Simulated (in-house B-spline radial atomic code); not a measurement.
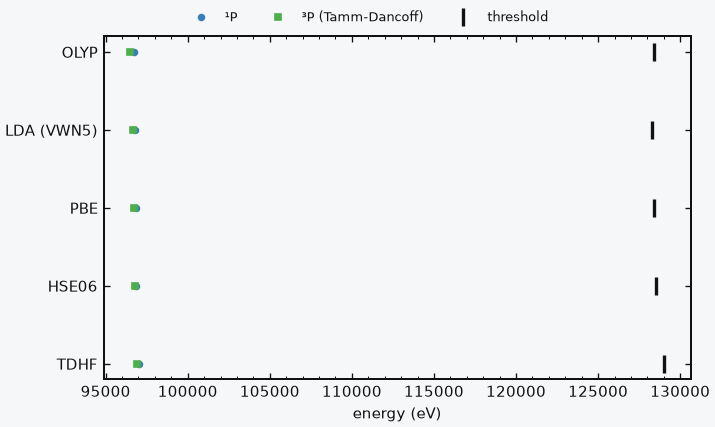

The closed-shell system Cf⁹⁶⁺, 1s2. All runs are linear response, non-relativistic, without spin-orbit coupling, computed with an in-house B-spline radial code. The plot shows the lowest ¹P (full response) and ³P (Tamm-Dancoff) excitations, 1s→2p, by HSE06, LDA (VWN5), OLYP, PBE and TDHF, with each method's ionisation threshold.

Q: How far do the methods spread?

A: The ¹P energy runs from 96.76 keV (OLYP) to 97.03 keV (TDHF), the ³P energy from 96.50 keV (OLYP) to 96.94 keV (TDHF). The gap between the two (full singlet less Tamm-Dancoff triplet) is smallest for LDA (VWN5) (86.6 eV) and largest for OLYP (255.7 eV). The thresholds spread from 128.3 keV to 129.0 keV. Relativity, absent here, matters at this nuclear charge.

Time and hardware: 4 of the runs behind this took 0.1 s of wall time each, on one thread of Arm Neoverse N1. The hosts were shared, so the times are rough.
